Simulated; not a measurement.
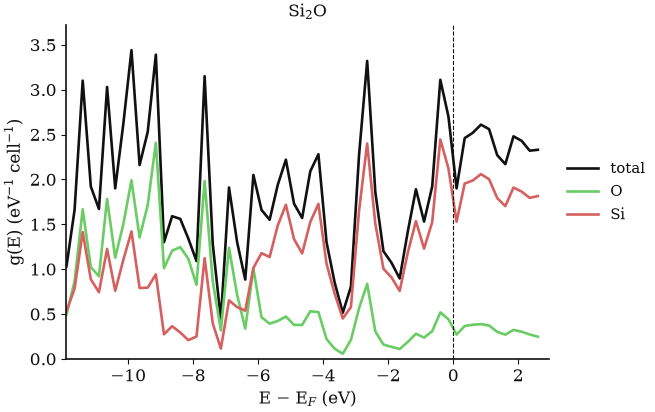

Density of states. Energies are counted from the Fermi level. The partial curves are projected on Löwdin-orthogonalised atomic shells.

The material is Si2O, space group P1 (No. 1), 6 atoms in the cell, a cell with substituted atoms.

Method: DFT with r2SCAN, PAW plane waves, no spin polarisation, 7×7×2 k mesh, 500 eV cutoff.

> Metal or insulator, and how many states lie at the Fermi level?

It is a metal. The density of states at the Fermi level is about 2.3 per eV and cell (mean within 0.25 eV), or 0.38 per atom.

> Which states dominate at the Fermi level?

By projected weight, the states within 0.3 eV of the Fermi level are Si (85 %) and O (15 %).

The structure was built from a prototype or by substitution, so it need not be a known phase. The atoms aren't at rest in this cell (largest force 4.5 eV/Å), so the relaxed material can differ. The cell is at 12 GPa in this functional.

The run behind this (6 atoms in its input) took 39 s on 2 threads (processor not recorded). The program was a development build.
